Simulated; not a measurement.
K2TiFeC6N6, 64 atoms, a = 10.35 Å, b = 10.35 Å, c = 10.35 Å, α = 90.00°, β = 90.00°, γ = 90.00°.

Space group Fm-3m; a structure generated by program, which may or may not match a known phase; spin-polarised.

All numbers below come from DFT PBE, scalar-relativistic, plane waves, PAW.

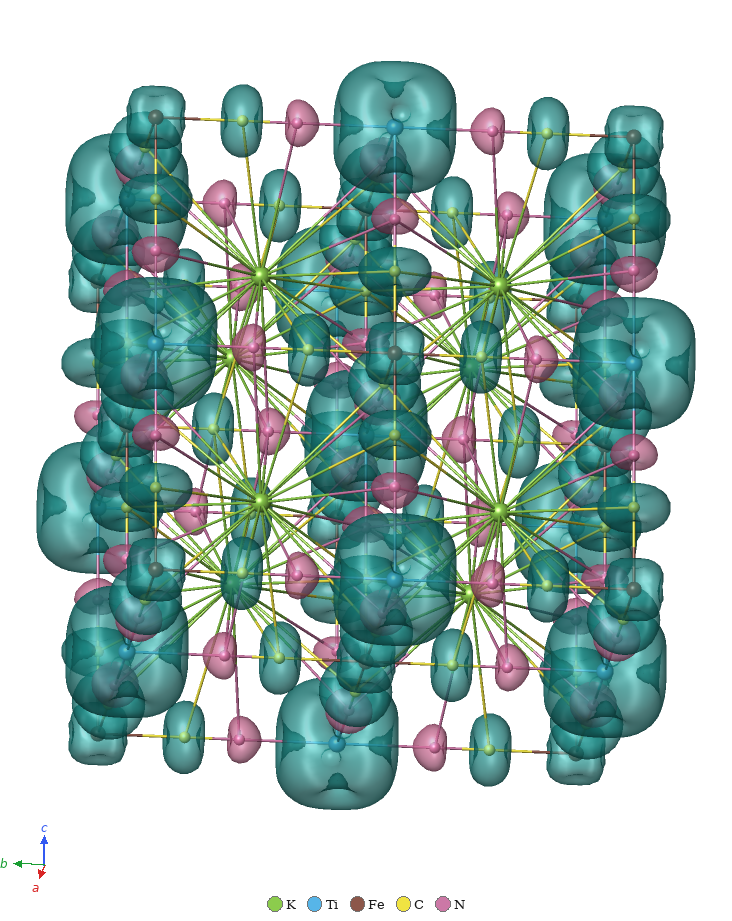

K2TiFeC6N6. Isosurfaces of the spin density (up minus down) at +0.02 (teal) and −0.02 e/Å³ (pink), seen at an oblique angle. Sticks mark near contacts.

### Where is the spin, and how is it ordered?

The largest spin moments sit on Ti: +1.0 μB (×4) in one cell of 64 atoms, with smaller moments on other sites: Fe (up to +0.11 μB): parallel main moments (a ferromagnetic arrangement) in this solution. The cell of the calculation (16 atoms) carries 2.0 μB of net spin moment.

Cost: the PBE cell relaxation behind this (16 atoms in its input) took 6 min of wall time on one thread of Intel Xeon at 2.5 GHz (Skylake/Cascade Lake), with a peak memory of 0.94 GiB. The host was shared with other jobs. The program was a development build.
